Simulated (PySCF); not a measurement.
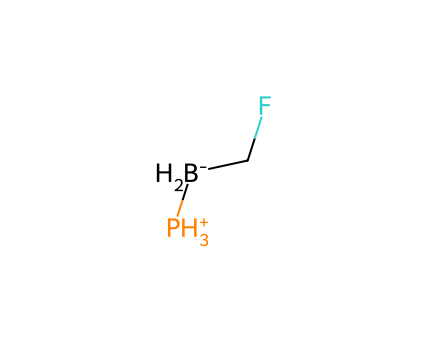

2D structure.

Question: Transcribe the drawing into SMILES.

Answer: FC[BH2-][PH3+]

Question: Give the formula, hydrogens included.

Answer: CH7BFP.

Question: An optimisation with PBE0-D3(BJ)/def2-SVP gave a structure of which point group?

Answer: C1. Other conformers may differ.

More results for the same structure follow; atom numbers are the same in all pictures, views and colours differ. The geometry was computed by an optimisation with PBE0-D3(BJ)/def2-SVP. No frequency run is at hand to confirm it as a minimum.

### Polarisability

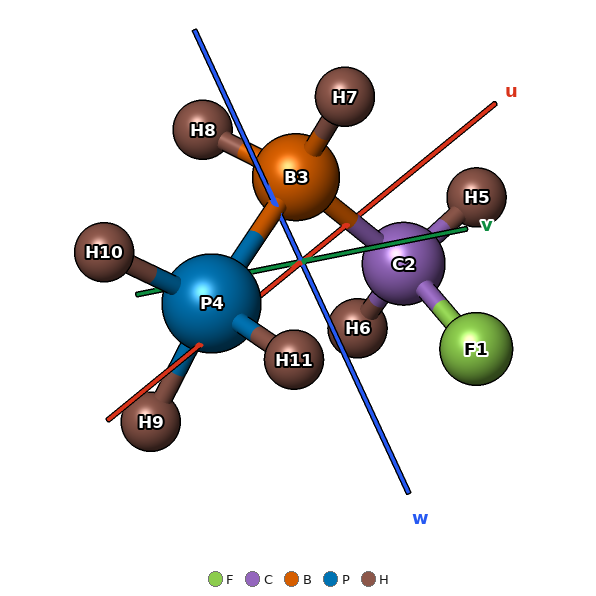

The lines u, v and w are the principal axes of the static dipole polarisability. No frequency run is at hand to confirm it as a minimum. Method: PBE0/def2-TZVP (PySCF 2.14.0).

Question: Along which axis is the molecule most polarisable, and along which least?

Answer: Most along u, least along v.

Question: Give the three principal values.

Answer: u 66.8, v 49.8, w 52.6 bohr³; mean 56.4, anisotropy 15.8 bohr³.

### Excitation

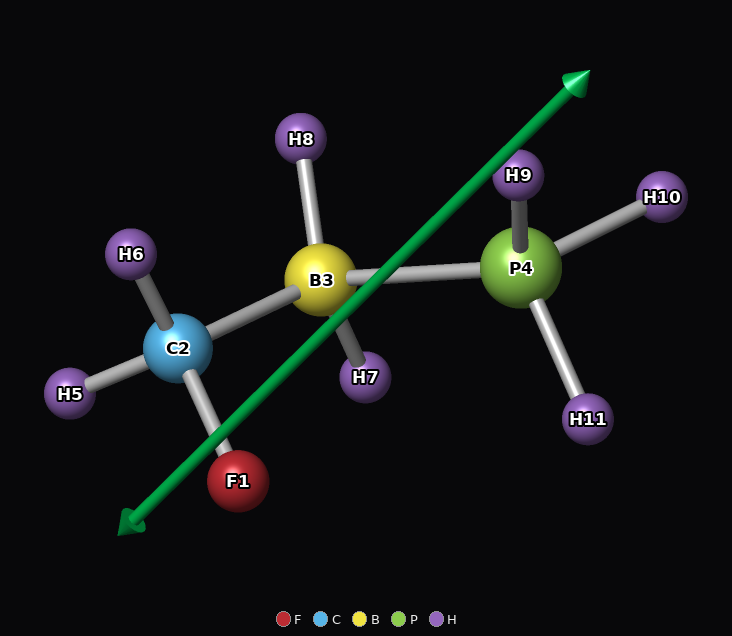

The double arrow shows the direction of the transition dipole to excited singlet state 9 (its length means nothing). No frequency run is at hand to confirm it as a minimum. Properties computed with TDDFT PBE0/aug-cc-pVDZ, vertical, gas phase, core orbitals frozen in the response (PySCF 2.14.0).

Question: Where does the transition lie, and how strong is it?

Answer: 7.59 eV (163 nm), oscillator strength 0.12, of mixed character, with the largest part HOMO−1 → LUMO+3 (weight 0.48); transition dipole 2.06 D.

### Core levels

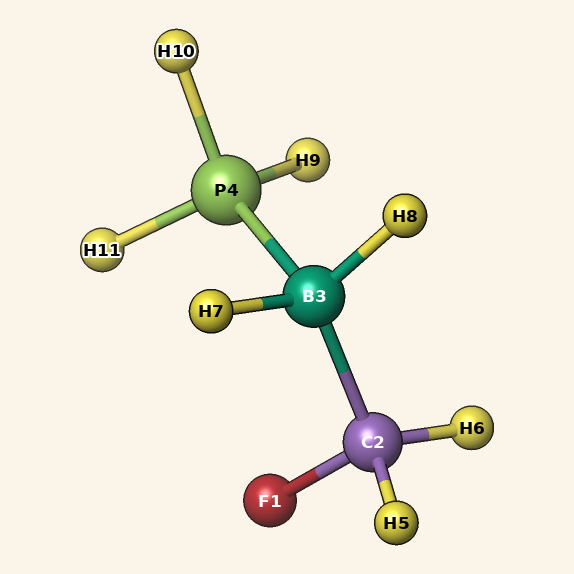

No frequency run is at hand to confirm it as a minimum. Level of theory: delta-SCF UKS PBE, pcX-2 on the ionised atom, pcseg-1 elsewhere, spin-free X2C (PySCF 2.14.0).

Give the core-electron binding energies (to vacuum; p and d levels without spin–orbit splitting) of F1 1s, C2 1s, B3 1s, P4 1s, P4 2p.

```json
{"atom": "F1", "level": "1s", "binding energy (eV)": "690.5"}
{"atom": "C2", "level": "1s", "binding energy (eV)": "290.8"}
{"atom": "B3", "level": "1s", "binding energy (eV)": "193.3"}
{"atom": "P4", "level": "1s", "binding energy (eV)": "2148.1"}
{"atom": "P4", "level": "2p", "binding energy (eV)": "137.8"}
```

Time and hardware: 4 timed runs behind this (inputs of 11 atoms) took 14 to 45 s of wall time each, on one thread of Arm Neoverse V1. For example: TDDFT PBE0/def2-TZVP, 15 s; TDDFT PBE0/aug-cc-pVDZ, 16 s; PBE0-D3(BJ)/def2-SVP geometry optimisation, 45 s. The times give a sense of scale, and aren't a controlled comparison. The hosts were shared with other jobs.
